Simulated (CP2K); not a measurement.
# Near-edge X-ray absorption of 2-formylpyrrole by TDDFT

Aim: the absorption lines of gas-phase 2-formylpyrrole (C K edge), atom by atom, and how they depend on functional, basis and the core-level correction.

Method: linear-response TDDFT with core-valence separation, all-electron GAPW, in CP2K 2026.2.

### 1. Set-up

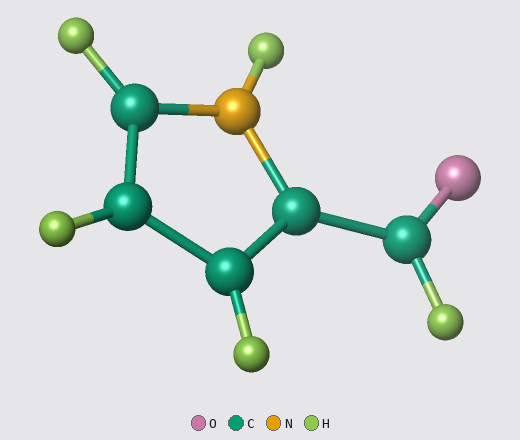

The starting structure, seen tilted (oxygen pink, carbon teal, nitrogen orange, hydrogen green).

Bond lengths: O1–C2 1.228 Å, C2–C3 1.440 Å, C3–C4 1.383 Å, C4–C5 1.417 Å, C5–C6 1.376 Å, C3–N7 1.376 Å, C6–N7 1.369 Å, C2–H8 1.104 Å, C4–H9 1.083 Å, C5–H10 1.083 Å, C6–H11 1.082 Å, N7–H12 1.013 Å. Angles: O1–C2–C3 123.8°, O1–C2–H8 120.4°, C3–C2–H8 115.8°, C2–C3–C4 129.9°, C2–C3–N7 122.9°, C4–C3–N7 107.2°, C3–C4–C5 107.7°, C3–C4–H9 126.0°, C5–C4–H9 126.3°, C4–C5–C6 107.3°, C4–C5–H10 127.0°, C6–C5–H10 125.7°, C5–C6–N7 107.9°, C5–C6–H11 131.3°.

### 2. Geometry

The start structure is a rough guess, built from the bonding pattern.

Input file run.inp:

```
&GLOBAL
  PROJECT mol
  RUN_TYPE GEO_OPT
  PRINT_LEVEL LOW
  PREFERRED_DIAG_LIBRARY SCALAPACK
&END GLOBAL
&MOTION
  &GEO_OPT
    OPTIMIZER BFGS
    MAX_ITER 60
    MAX_FORCE 6.0E-4
    MAX_DR 6.0E-3
    RMS_DR 3.0E-3
  &END GEO_OPT
&END MOTION
&FORCE_EVAL
  &DFT
    BASIS_SET_FILE_NAME BASIS_MOLOPT_UZH
    POTENTIAL_FILE_NAME POTENTIAL_UZH
    CHARGE 0
    &MGRID
      CUTOFF 320
      REL_CUTOFF 40
    &END MGRID
    &SCF
      EPS_SCF 1.0E-6
      MAX_SCF 60
    &END SCF
    &XC
      &XC_FUNCTIONAL PBE
      &END XC_FUNCTIONAL
    &END XC
  &END DFT
  &SUBSYS
    &CELL
      ABC 13 13 13
      PERIODIC XYZ
    &END CELL
    &TOPOLOGY
      &CENTER_COORDINATES
      &END CENTER_COORDINATES
    &END TOPOLOGY
    &COORD
      O    -2.777000   -0.407300    0.701500
      C    -1.980800    0.445400    0.319500
      C    -0.584700    0.186700    0.080700
      C     0.415100    1.041100   -0.345800
      C     1.616700    0.294600   -0.422500
      C     1.322700   -0.994800   -0.041900
      N    -0.011600   -1.051200    0.260900
      H    -2.315500    1.481200    0.137300
      H     0.297500    2.092100   -0.578700
      H     2.591100    0.658500   -0.723000
      H     1.946100   -1.875400    0.039600
      H    -0.519500   -1.871000    0.572400
    &END COORD
    &KIND O
      BASIS_SET TZV2P-MOLOPT-PBE-GTH-q6
      POTENTIAL GTH-PBE-q6
    &END KIND
    &KIND C
      BASIS_SET TZV2P-MOLOPT-PBE-GTH-q4
      POTENTIAL GTH-PBE-q4
    &END KIND
    &KIND N
      BASIS_SET TZV2P-MOLOPT-PBE-GTH-q5
      POTENTIAL GTH-PBE-q5
    &END KIND
    &KIND H
      BASIS_SET TZV2P-MOLOPT-PBE-GTH-q1
      POTENTIAL GTH-PBE-q1
    &END KIND
  &END SUBSYS
&END FORCE_EVAL
```

Launch:

```console
$ OMP_NUM_THREADS=2 cp2k.psmp -i run.inp -o run.out
```

Numbers of over 12 decimals in the logs are rounded to 6 here.

Log:

```text
 [... set-up and first SCF ...]
    19 DIIS/Diag.  0.85E-06    1.6     0.00000076       -57.3664482223 -1.66E-12
  *** SCF run converged in    19 steps ***
  Electronic density on regular grids:        -35.9999999824        0.0000000176
  Core density on regular grids:               35.9999999977       -0.0000000023
  Total charge density on r-space grids:        0.0000000152
  Total charge density g-space grids:           0.0000000152
  Overlap energy of the core charge distribution:               2.70136e-06
[...]
Total charge density on r-space grids:        0.0000000567
  Total charge density g-space grids:           0.0000000567
  Overlap energy of the core charge distribution:               2.28228e-06
  Self energy of the core charge distribution:               -140.079278
  Core Hamiltonian energy:                                     42.473360
  Hartree energy:                                              56.726527
  Exchange-correlation energy:                                -16.488308
  Total energy:                                               -57.367697
 ENERGY| Total FORCE_EVAL ( QS ) energy [hartree]            -57.367697
```

Wall time 2.6 min (2 threads of Arm Neoverse V1, shared host); peak memory 1.2 GiB.

The optimisation converged. Bond lengths (Å): O1–C2 1.238, C2–C3 1.446, C3–C4 1.401, C3–N7 1.383, C4–C5 1.411, C5–C6 1.395, C6–N7 1.364, C–H 1.084 to 1.115, N–H 1.015.

### 3. C K edge, PBEh(45%), aug-cc-pVDZ

One atom of each bonding pattern is excited: C2 (bonded to C, O and H), C3 (bonded to 2 C and N), C4 (bonded to 2 C and H), C5 (bonded to 2 C and H) and C6 (bonded to C, N and H).

Input file run.inp:

```
&GLOBAL
  PROJECT mol
  RUN_TYPE ENERGY
  PRINT_LEVEL LOW
  PREFERRED_DIAG_LIBRARY SCALAPACK
&END GLOBAL
&FORCE_EVAL
  &DFT
    BASIS_SET_FILE_NAME EMSL_BASIS_SETS
    POTENTIAL_FILE_NAME POTENTIAL
    AUTO_BASIS RI_XAS MEDIUM
    CHARGE 0
    &MGRID
      CUTOFF 300
      REL_CUTOFF 50
      NGRIDS 5
    &END MGRID
    &QS
      METHOD GAPW
    &END QS
    &POISSON
      PERIODIC NONE
      PSOLVER WAVELET
    &END POISSON
    &SCF
      SCF_GUESS ATOMIC
      EPS_SCF 1.0E-07
      MAX_SCF 60
    &END SCF
    &XC
      &XC_FUNCTIONAL
        &HYB_GGA_XC_PBEH
          _BETA 0.45
        &END HYB_GGA_XC_PBEH
      &END XC_FUNCTIONAL
      &HF
        FRACTION 0.45
        &MEMORY
          MAX_MEMORY 4800
        &END MEMORY
      &END HF
    &END XC
    &XAS_TDP
      &DONOR_STATES
        DEFINE_EXCITED BY_INDEX
        ATOM_LIST 2 3 4 5 6
        STATE_TYPES 1s 1s 1s 1s 1s
        N_SEARCH 7
        LOCALIZE
      &END DONOR_STATES
      TAMM_DANCOFF T
      N_EXCITED 30
      GRID C 150 200
      &KERNEL
        RI_REGION 3
        &XC_FUNCTIONAL
          &HYB_GGA_XC_PBEH
            _BETA 0.45
          &END HYB_GGA_XC_PBEH
        &END XC_FUNCTIONAL
        &EXACT_EXCHANGE
          FRACTION 0.45
        &END EXACT_EXCHANGE
      &END KERNEL
    &END XAS_TDP
    &LOCALIZE
    &END LOCALIZE
  &END DFT
  &SUBSYS
    &CELL
      ABC 14 14 14
      PERIODIC NONE
    &END CELL
    &TOPOLOGY
      &CENTER_COORDINATES
      &END CENTER_COORDINATES
    &END TOPOLOGY
    &COORD
      O    -2.795273   -0.429238    0.709755
      C    -1.990194    0.429071    0.324988
      C    -0.585673    0.189215    0.079633
      C     0.429816    1.052070   -0.352623
      C     1.624897    0.305275   -0.427420
      C     1.321125   -0.999715   -0.039535
      N    -0.008761   -1.054887    0.260352
      H    -2.315995    1.479401    0.138830
      H     0.296816    2.104420   -0.582001
      H     2.604123    0.662967   -0.726185
      H     1.955811   -1.875533    0.039212
      H    -0.536693   -1.863046    0.574993
    &END COORD
    &KIND O
      BASIS_SET aug-cc-pVDZ
      POTENTIAL ALL
    &END KIND
    &KIND C
      BASIS_SET aug-cc-pVDZ
      POTENTIAL ALL
    &END KIND
    &KIND N
      BASIS_SET aug-cc-pVDZ
      POTENTIAL ALL
    &END KIND
    &KIND H
      BASIS_SET aug-cc-pVDZ
      POTENTIAL ALL
    &END KIND
  &END SUBSYS
&END FORCE_EVAL
```

Log:

```text
[banner, memory and clock lines left out]
 [... set-up lines ...]
 [... banner ...]
 TOTAL NUMBERS AND MAXIMUM NUMBERS
  Total number of            - Atomic kinds:                                   4
                             - Atoms:                                         12
                             - Shell sets:                                    81
                             - Shells:                                        88
                             - Primitive Cartesian functions:                154
                             - Cartesian basis functions:                    220
                             - Spherical basis functions:                    206
  Maximum angular momentum of the orbital basis functions:                     2
 SCF PARAMETERS         Density guess:                                    ATOMIC
                        max_scf:                                              60
                        max_scf_history:                                       0
                        max_diis:                                              4
                        eps_scf:                                        1.00E-07
                        eps_scf_history:                                0.00E+00
                        eps_diis:                                       1.00E-01
                        eps_eigval:                                     1.00E-05
                        level_shift [a.u.]:                             0.000000
                        Mixing method:                           DIRECT_P_MIXING
                        No outer SCF
 Extrapolation method: initial_guess
 Number of electrons:                                                         50
 Number of occupied orbitals:                                                 25
 Number of molecular orbitals:                                                25
 Number of orbital functions:                                                206
 Number of independent orbital functions:                                    206
 SCF WAVEFUNCTION OPTIMIZATION
  Step     Update method      Time    Convergence         Total energy    Change
     1 P_Mix/Diag. 0.40E+00   22.2     1.40359208      -325.3707425671 -3.25E+02
     2 P_Mix/Diag. 0.40E+00    4.2     0.80659542      -324.2448476943  1.13E+00
     3 P_Mix/Diag. 0.40E+00    4.3     0.49041066      -323.7293194370  5.16E-01
     4 P_Mix/Diag. 0.40E+00    4.3     0.29401900      -323.4805575344  2.49E-01
     5 P_Mix/Diag. 0.40E+00    4.3     0.17616863      -323.3538110342  1.27E-01
     6 P_Mix/Diag. 0.40E+00    4.3     0.10518315      -323.2861258067  6.77E-02
     7 P_Mix/Diag. 0.40E+00    4.3     0.06260627      -323.2486321253  3.75E-02
     8 DIIS/Diag.  0.20E-02    4.3     0.06107616      -323.2273043622  2.13E-02
     9 DIIS/Diag.  0.37E-03    4.3     0.00093738      -323.1971014007  3.02E-02
    10 DIIS/Diag.  0.59E-03    4.3     0.00161264      -323.1971003521  1.05E-06
    11 DIIS/Diag.  0.25E-03    4.4     0.00044516      -323.1971019366 -1.58E-06
    12 DIIS/Diag.  0.75E-04    4.3     0.00015377      -323.1971020866 -1.50E-07
    13 DIIS/Diag.  0.34E-04    4.3     0.00001960      -323.1971020923 -5.75E-09
    14 DIIS/Diag.  0.19E-04    4.4     0.00000584      -323.1971020928 -4.83E-10
    15 DIIS/Diag.  0.16E-05    4.4     0.00000415      -323.1971020930 -1.31E-10
    16 DIIS/Diag.  0.65E-06    4.4     0.00000155      -323.1971020930 -1.17E-11
    17 DIIS/Diag.  0.69E-06    4.4     0.00000070      -323.1971020930 -6.82E-13
    18 DIIS/Diag.  0.28E-06    4.4     0.00000033      -323.1971020930 -1.08E-12
    19 DIIS/Diag.  0.30E-06    4.4     0.00000012      -323.1971020930  5.68E-14
    20 DIIS/Diag.  0.13E-06    4.3     0.00000004      -323.1971020930  3.98E-13
  *** SCF run converged in    20 steps ***
  Electronic density on regular grids:        -36.9634255579       13.0365744421
  Core density on regular grids:               50.0000000000       -0.0000000000
  Hard and soft densities (Lebedev):         -267.7025254825     -254.6659505599
  Total Rho_soft + Rho1_hard - Rho1_soft      -50.0000004805
  Total charge density (r-space):              -0.0000004805
  Total Rho_soft + Rho0_soft (g-space):        -0.0000005599
  Overlap energy of the core charge distribution:               8.51963e-06
  Self energy of the core charge distribution:               -273.325800
  Core Hamiltonian energy:                                    -48.238424
  Hartree energy:                                              99.942617
  Exchange-correlation energy:                                -10.101740
  Hartree-Fock Exchange energy:                               -19.111243
  GAPW| Exc from hard and soft atomic rho1:                   -14.882569
  GAPW| local Eh = 1 center integrals:                        -57.479951
  Total energy:                                              -323.197102
  !===========================================================================!
  !                              XAS TDP                                      !
  !    Starting TDDFPT driven X-rays absorption spectroscopy calculations     !
  !===========================================================================!
  # Create and initialize the XAS_TDP environment
 LOCALIZE| The spread relative to a set of orbitals is computed
[...]
[... set-up lines ...]
  XAS_TDP| Exact Exchange Kernel: Yes
  EXACT_EXCHANGE| Scale: 0.450
  EXACT_EXCHANGE| Potential : Coulomb
  EXACT_EXCHANGE| EPS_SCREENING: 1.0E-08
  XAS_TDP| Overlap matrix occupation:  1.00
  # Localizing core orbitals for better identification
    Spread Functional     sum_in -w_i ln(|z_in|^2)    sum_in w_i(1-|z_in|^2)
                          sum_in w_i(1-|z_in|^2)/n
    Initial Spread (Berry) :                 0.6378165273        0.6372451957
                                             0.0910350280
    Localization by iterative Jacobi rotation
    Localization  for spin   1 converged in      2 iterations
    Spread Functional     sum_in -w_i ln(|z_in|^2)    sum_in w_i(1-|z_in|^2)
                          sum_in w_i(1-|z_in|^2)/n
    Total Spread (Berry) :                   0.6166118950        0.6160825303
                                             0.0880117900
  # Diagonalize localized MOs wrt the KS matrix in the subspace of each excited
    atom for better donor state identification.
  # Assign the relevant subset of the    7  lowest energy MOs to excited atoms
                    Associated    Associated        Distance to   MO spread (Ang^2)
  Spin  MO index    atom index     atom kind    MO center (Ang)   -w_i ln(|z_ij|^2)
     1         3             2             C          7.609E-05           2.756E-02
     1         4             6             C          1.044E-04           2.757E-02
     1         5             3             C          8.900E-05           2.757E-02
     1         6             4             C          2.096E-05           2.757E-02
     1         7             5             C          2.235E-05           2.757E-02
  # Integrating the xc kernel on the atomic grids ...
      Excited atom, natoms in RI_REGION:
                 2                    8
                 3                   10
                 4                    9
                 5                    8
                 6                    8
  # Computing the RI 3-center Coulomb integrals ...
  # Computing the RI 3-center Exchange integrals for batch    1(/   3) of 2 atoms of kind: C
  # Start of calculations for donor state of type 1s for atom   4 of kind C
    The following localized MO(s) have been associated with the donor state(s)
    based on the overlap with the components of a minimal STO basis:
                                             Spin   MO index     overlap(sum)
                                                1          6          0.97683
    The next best overlap for spin 1 is 0.00000 for MO with index    1
    Mulliken population analysis retricted to the associated MO(s) yields:
                                                  Spin  MO index     charge
                                                     1         6      0.975
    Calculations done:
    First singlet XAS excitation energy (eV):                281.196330
  # Start of calculations for donor state of type 1s for atom   5 of kind C
    The following localized MO(s) have been associated with the donor state(s)
    based on the overlap with the components of a minimal STO basis:
                                             Spin   MO index     overlap(sum)
                                                1          7          0.98020
    The next best overlap for spin 1 is 0.00000 for MO with index    1
    Mulliken population analysis retricted to the associated MO(s) yields:
                                                  Spin  MO index     charge
                                                     1         7      0.979
    Calculations done:
    First singlet XAS excitation energy (eV):                282.385876
  # Computing the RI 3-center Exchange integrals for batch    2(/   3) of 1 atoms of kind: C
  # Start of calculations for donor state of type 1s for atom   6 of kind C
    The following localized MO(s) have been associated with the donor state(s)
    based on the overlap with the components of a minimal STO basis:
                                             Spin   MO index     overlap(sum)
                                                1          4          0.98665
    The next best overlap for spin 1 is 0.00000 for MO with index    1
    Mulliken population analysis retricted to the associated MO(s) yields:
                                                  Spin  MO index     charge
                                                     1         4      0.986
    Calculations done:
    First singlet XAS excitation energy (eV):                282.105918
  # Computing the RI 3-center Exchange integrals for batch    3(/   3) of 2 atoms of kind: C
  # Start of calculations for donor state of type 1s for atom   2 of kind C
    The following localized MO(s) have been associated with the donor state(s)
    based on the overlap with the components of a minimal STO basis:
                                             Spin   MO index     overlap(sum)
                                                1          3          0.99390
    The next best overlap for spin 1 is 0.00000 for MO with index    1
    Mulliken population analysis retricted to the associated MO(s) yields:
                                                  Spin  MO index     charge
                                                     1         3      0.994
    Calculations done:
    First singlet XAS excitation energy (eV):                281.658838
  # Start of calculations for donor state of type 1s for atom   3 of kind C
    The following localized MO(s) have been associated with the donor state(s)
    based on the overlap with the components of a minimal STO basis:
                                             Spin   MO index     overlap(sum)
                                                1          5          0.98636
    The next best overlap for spin 1 is 0.00000 for MO with index    1
    Mulliken population analysis retricted to the associated MO(s) yields:
                                                  Spin  MO index     charge
                                                     1         5      0.986
    Calculations done:
    First singlet XAS excitation energy (eV):                282.151899
  !===========================================================================!
  !     End of TDDFPT driven X-rays absorption spectroscopy calculations      !
  !===========================================================================!
 ENERGY| Total FORCE_EVAL ( QS ) energy [hartree]           -323.197102
```

Wall time 2.2 min (2 threads); peak memory 2.5 GiB.

206 basis functions. The leading line of an atom is its first one with 35 % of the strongest within 2.5 eV of its lowest line over the strength cut. The first lines with a strength over 0.0015, states within 0.01 eV together:

```csv
atom,energy (eV),states,"strength, one atom"
"C2 (bonded to C, O and H)",281.66,1,0.0620
,286.58,1,0.0149
,287.26,1,0.0020
,287.46,1,0.0077
,288.03,1,0.0031
,288.13,1,0.0042
,288.57,1,0.0017
C3 (bonded to 2 C and N),282.15,1,0.0178
,284.56,1,0.0413
,285.41,1,0.0024
,286.24,1,0.0018
,286.63,1,0.0026
,286.97,1,0.0029
,287.64,1,0.0182
C4 (bonded to 2 C and H),281.20,1,0.0451
,284.53,2,0.0171
,285.29,1,0.0021
,285.89,1,0.0028
,286.42,1,0.0044
,287.17,1,0.0041
,287.26,1,0.0040
C5 (bonded to 2 C and H),282.39,1,0.0476
,282.59,1,0.0059
,284.21,1,0.0091
,285.05,1,0.0017
,285.69,1,0.0018
,285.71,1,0.0015
,286.94,1,0.0053
"C6 (bonded to C, N and H)",282.11,1,0.0504
,285.16,1,0.0126
,285.35,1,0.0071
,286.23,1,0.0020
,286.86,1,0.0034
,286.98,1,0.0031
,287.96,1,0.0091
```

On this uncorrected scale the thresholds (GW2X ionisation energy less its shift, from the run below) lie at C2 288.5, C3 287.0, C4 286.4, C5 286.2 and C6 287.4 eV; lines above them are discretised continuum.

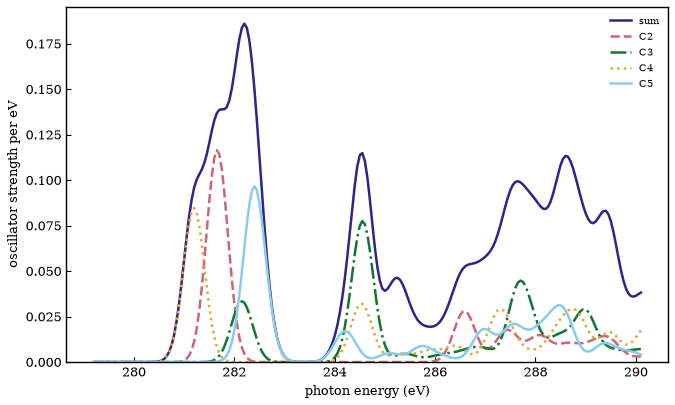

The C K spectrum of all atoms, Gaussian full width 0.5 eV.

(Part 1 of 2 ends here.)

[Banner, clock and machine lines of the logs are left out without a mark of their own.]

[Logs are printed without paths, hosts, clocks, repeated set-up lines and the standing remarks that a program may print on its own settings, such as how far it seeks lower states.]

[Hosts, paths, dates, database ids (printed as entryN), source tags and the programs' standing remarks are cut or masked in the printed files.]
